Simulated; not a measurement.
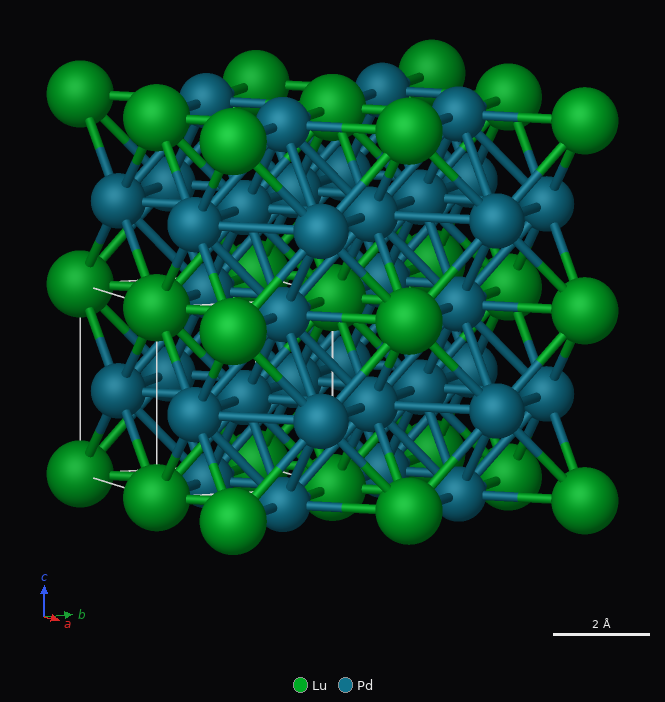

*The structure as given in the input (ball-and-stick view of the cell of the calculation, repeated 2 × 2 × 2, seen slightly off an axis).*

Near neighbours in the crystal (not all of them lie inside the picture): Lu has 12 Pd at 2.85 Å; Pd has 4 Lu at 2.85 Å and 8 Pd at 2.85 Å.

LuPd3: single-point calculation

LuPd3 (Pm-3m, 4 atoms in the cell), computed with DFT PBE, scalar-relativistic, plane waves, PAW, no spin polarisation.

The structure was built on a prototype by a generator; it need not be a known phase.

### The input
```yaml
crystal:
  lattice:
    - [4.02899761, 0.0, 0.0]
    - [0.0, 4.02899761, 0.0]
    - [0.0, 0.0, 4.02899761]
  atoms:
    - { symbol: Lu, position: [0.0, 0.0, 0.0] }
    - { symbol: Pd, position: [0.0, 0.5, 0.5] }
    - { symbol: Pd, position: [0.5, 0.5, 0.0] }
    - { symbol: Pd, position: [0.5, 0.0, 0.5] }
basis:
  ecutwfc: 420
kpoints:
  mp_grid: { grid: [4, 4, 4] }
hamiltonian:
  xc: pbe
scf:
  occupations: { method: gaussian, width: 0.1 }
output:
  forces: true
  stress: true
  eigenvalues: true
```

Hardware: 4 threads of Arm Neoverse V1, 24 GiB of memory available, shared host.

Launch command:
```bash
dft run input.yaml --threads 4 --pin off --max-ram 10240MiB --backend cpu --events-out ev --progress --plain --runs-dir out
```

### What the program printed
```
Engine: dft, aarch64-unknown-linux-gnu
Pseudopotentials: kind: paw
Pseudopotential: Lu, paw, valence charge 25, recommended cutoff 420 eV (normal), Lu.paw
Pseudopotential: Pd, paw, valence charge 18, recommended cutoff 420 eV (normal), Pd.paw
Functional definition: PBE
  parameter kappa = 0.804
  parameter beta = 0.06672455060314922
  exchange = pbe_x(kappa = kappa, mu = beta*pi^2/3)
  correlation = pbe_c(beta = beta)
Crystal: 4 atoms, lattice volume = 65.402 Å³
Basis set: ecut = 420 eV, 1309 PW (Γ), exchange–correlation on 54×54×54 points (8 copies of the dense FFT grid, shifted against one another)
Bands: 48, of which v1, the nominal top of the filled ones, is band 40 counted from 1 (39 counted from 0)
Symmetry: 48 space group operations
Space group: Pm-3m (ITA 221), of the structure as read, at distance tolerance 4.0e-5 Å
k-points: 10 of 64
Non-local potential: Lu, projectors of the file, l = 0: 3, l = 1: 2, l = 2: 2, l = 3: 3
Non-local potential: Pd, projectors of the file, l = 0: 2, l = 1: 2, l = 2: 2, l = 3: 1
PAW form: soft (Blöchl's): semilocal exchange-correlation on the pseudo side does not see the compensation charge
PAW one-centre angular grid: Lu, 590 points (default); XC on 64 Gauss nodes
PAW one-centre angular grid: Pd, 590 points (default); XC on 64 Gauss nodes
Initial density: superposition of atomic densities (neutral atoms: chi_scale 0, normalization atom), corrected by the library's trained network
Initial wavefunctions: pseudopotential atomic-orbital guess
Functional: x = pbe(κ = 0.804, μ = 0.2195149727645171), c = pbe(β = 0.06672455060314922)
SCF iter   1: F=—  HF=-35654.483189 eV  |F-HF|=—  |Δ(HF+E_count)|=         —  Δρ=7.12e-3  dr2=2.82e-2  ethr=1.77e-3  ⟨swp⟩=6.3  Hψ=1993  notcnv=0
preconditioner: auto → Resta (q_TF=auto, 2.816 Å⁻¹)  ε∞=10.8  [insulator: Δε(μ)=0.383 eV  Ē_g=10.686 eV  σ=0.100 eV  W_gap=0.65  n_scr=26 (ndim 8)  ℏωp=33.4 eV  f_vac=0.000  D(μ)=1.74/eV (n_scr^D=6)  ε∞_Penn≈10.8]
SCF iter   2: F=—  HF=-35654.476641 eV  |F-HF|=—  |Δ(HF+E_count)|=   6.55e-3  Δρ=3.20e-3  dr2=5.81e-3  ethr=3.57e-5  ⟨swp⟩=2.4  Hψ=1012  notcnv=0
SCF iter   3: F=—  HF=-35654.476716 eV  |F-HF|=—  |Δ(HF+E_count)|=   7.50e-5  Δρ=1.43e-3  dr2=1.16e-3  ethr=7.36e-6  ⟨swp⟩=2.5  Hψ=884  notcnv=0
automatic band count: iteration 3 solves 47 bands in place of 48: the levels show a gap, and the empty bands left out lie too high to hold charge; the band table lists the bands solved (type scf.n_extra_bands for more)
SCF iter   4: F=—  HF=-35654.475676 eV  |F-HF|=—  |Δ(HF+E_count)|=   1.04e-3  Δρ=6.51e-4  dr2=2.99e-4  ethr=1.47e-6  ⟨swp⟩=2.8  Hψ=882  notcnv=0
SCF iter   5: F=—  HF=-35654.475617 eV  |F-HF|=—  |Δ(HF+E_count)|=   5.89e-5  Δρ=2.02e-4  dr2=3.09e-5  ethr=3.78e-7  ⟨swp⟩=2.4  Hψ=921  notcnv=0
SCF iter   6: F=—  HF=-35654.475661 eV  |F-HF|=—  |Δ(HF+E_count)|=   4.45e-5  Δρ=7.62e-5  dr2=3.22e-6  ethr=3.91e-8  ⟨swp⟩=2.0  Hψ=748  notcnv=0
automatic band count: iteration 6 solves 46 bands in place of 47: the levels show a gap, and the empty bands left out lie too high to hold charge; the band table lists the bands solved (type scf.n_extra_bands for more)
SCF iter   7: F=—  HF=-35654.475661 eV  |F-HF|=—  |Δ(HF+E_count)|=   2.76e-7  Δρ=1.29e-5  dr2=1.07e-7  ethr=4.08e-9  ⟨swp⟩=2.0  Hψ=796  notcnv=0
SCF iter   8: F=-35654.475661 eV  HF=-35654.475661 eV  |F-HF|=2.83e-8  |Δ(HF+E_count)|=   1.86e-8  Δρ=7.60e-6  dr2=3.05e-8  ethr=1.27e-10  ⟨swp⟩=9.5  Hψ=2595  notcnv=0
SCF 1 converged in 8 iterations: F = -35654.475661 eV  dr2 = 3.05e-8
  greatest PAW one-centre occupation: 0.999 electrons in one spin orbital (limit 2), on the Pd atom at site 3 (counted from 0), in its partial waves of l = 0
```

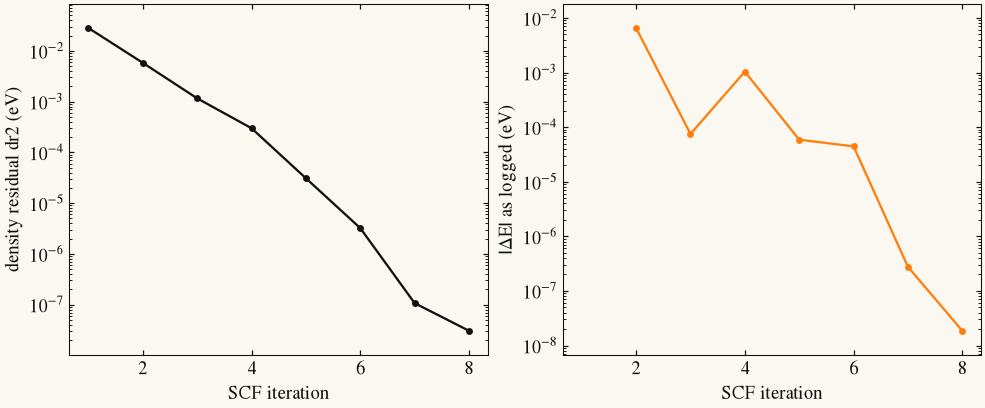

*Convergence of the self-consistent field: density residual dr2 and size of the energy change against the SCF iteration.*

The residual falls at every step.

```
SCF converged after 8 iterations
Free energy (F): -35654.475661 eV
Harris-Foulkes:  -35654.475661 eV  (|F-HF|=2.83e-8)
Internal energy: -35654.465906 eV  (E = F + TS)
E sigma→0 (E₀):  -35654.470784 eV
Entropy (-TS):   -0.009755 eV (-2.439 meV/atom)
Fermi energy:    19.692046 eV
--- Per-component energies (eV) ---
  E_band       = -260.327555
  E_kinetic    = 1970.825790
  E_local      = -11211.766033  (includes V_loc(G=0)·N_el)
  E_nonlocal   = 1227.265662
  E_hartree    = 4646.533756
  E_xc         = -728.707008
  E_vxc        = -899.155075  (∫ρ·V_xc dr)
  E_paw        = -18627.175240  (= ΣΔE_a)
  E_vpaw       = -640.555592  (= ΣTr[D̂ρ^β])
  E_aug_tail   = 0.000569  (compensation charges beyond the density's cutoff)
  E_ewald      = -12931.443401
  E_smearing   = -0.009755  (= −TS)
  E_closure    = 0.000000  (closes the sum)
  Σ components = -35654.475661   (vs F -35654.475661, Δ=0.00e0)
--- Forces (eV/Å), atoms counted from 1 ---
  atom   1  Lu    -0.00000000     0.00000000    -0.00000000
  atom   2  Pd     0.00000000    -0.00000000    -0.00000000
  atom   3  Pd    -0.00000000     0.00000000     0.00000000
  atom   4  Pd     0.00000000    -0.00000000     0.00000000
  max |Σ_I F_I| component: 7.51e-29 eV/Å
--- Stress (GPa, compression-positive) ---
        6.779479      -0.000000      -0.000000
        0.000000       6.779479       0.000000
        0.000000       0.000000       6.779479
  P = ⅓ Tr σ = 6.7795 GPa (67.795 kbar)
--- Band table (eV; the first three rows and the last of 10) ---
  k-point 0: bands = ["-64.3836", "-64.3493", "-64.3493", "-35.6920", "-30.2143", "-30.2143", "-30.2143", "-30.1361", "-30.1361", "-30.1361", "-29.9723", "-29.9723", "-29.9723", "-6.4346", "-6.4346", "-6.4346", "12.6839", "14.6932", "14.6932", "14.7962", "15.1140", "15.1140", "15.1140", "15.5488", "15.5488", "15.5488", "15.5610", "15.5610", "15.5610", "15.5634", "17.2814", "17.2814", "17.2814", "18.5969", "18.5969", "19.1608", "19.6121", "19.6121", "19.6121", "23.1359", "23.1359", "23.1359", "23.6452", "23.6452", "26.1898", "26.1898"]
  k-point 1: bands = ["-64.3792", "-64.3536", "-64.3492", "-35.6927", "-30.2002", "-30.2002", "-30.1922", "-30.1409", "-30.1409", "-30.1371", "-29.9943", "-29.9816", "-29.9816", "-6.4789", "-6.4397", "-6.4397", "13.4511", "14.9698", "15.1435", "15.1507", "15.2464", "15.4163", "15.4163", "15.5365", "15.5365", "15.5619", "15.6314", "15.6678", "15.6678", "15.6688", "16.9792", "17.4788", "17.4788", "18.2291", "18.5650", "18.5650", "18.6167", "18.7934", "19.6131", "20.2496", "22.8208", "22.8208", "23.2496", "24.4066", "26.0276", "26.9101"]
  k-point 2: bands = ["-64.3721", "-64.3607", "-64.3492", "-35.6933", "-30.1800", "-30.1800", "-30.1635", "-30.1512", "-30.1512", "-30.1382", "-30.0230", "-29.9915", "-29.9915", "-6.5226", "-6.4447", "-6.4447", "14.9775", "15.0278", "15.3356", "15.3578", "15.4832", "15.4901", "15.4901", "15.5320", "15.5320", "15.8623", "15.9243", "16.0179", "16.4766", "16.5773", "16.5773", "16.8892", "16.8892", "17.8007", "17.9730", "17.9730", "18.0434", "18.0612", "18.7583", "19.6142", "22.1582", "22.1582", "22.8311", "24.1625", "25.8840", "28.2377"]
  k-point 9: bands = ["-64.3606", "-64.3606", "-64.3606", "-35.6891", "-30.2370", "-30.2370", "-30.2370", "-30.1848", "-30.0687", "-30.0687", "-30.0687", "-29.9408", "-29.9408", "-6.4805", "-6.4805", "-6.4805", "14.7474", "14.8618", "14.8618", "14.8618", "15.5368", "15.5527", "15.5527", "15.5527", "15.5634", "15.5634", "15.5634", "16.7055", "16.7055", "16.7055", "17.3931", "17.3931", "17.3931", "17.6339", "17.6339", "19.2795", "19.2795", "19.2795", "20.4279", "21.1334", "21.1334", "21.1334", "22.5939", "22.5939", "22.5939", "25.8583"]
```

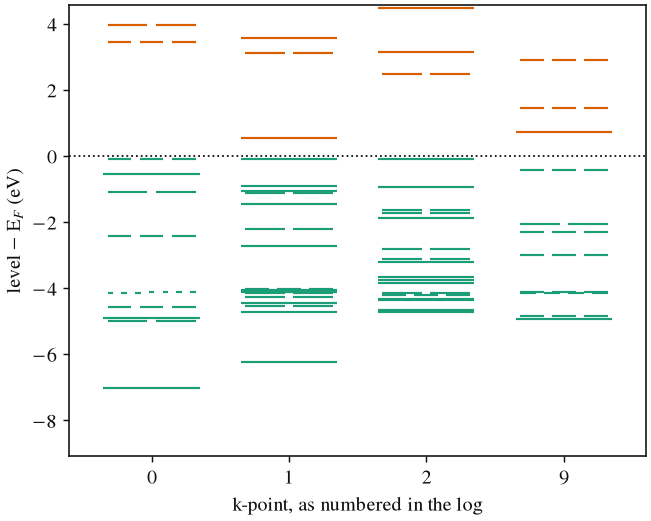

*Kohn–Sham levels near the Fermi level (dotted) at the few k-points that the log prints; levels within 0.02 eV of each other stand side by side.*

The system is metallic on the full mesh.

### Key numbers

| quantity | value |
| --- | --- |
| outcome | converged |
| space group (tolerance 0.01 Å) | Pm-3m (221) |
| electrons treated | 79 |
| free energy | −35654.4757 eV |
| Fermi energy | 19.692 eV |
| gap on the k-point mesh | none (metallic) |
| pressure | 6.78 GPa |
| largest force (length of the vector) | under 0.001 eV/Å |
| wall time | 0.84 s (CPU time 2.6 s) |
| peak memory | 0.36 GiB |

The cell is under a pressure of 6.8 GPa at this level, so it is not at its equilibrium volume.
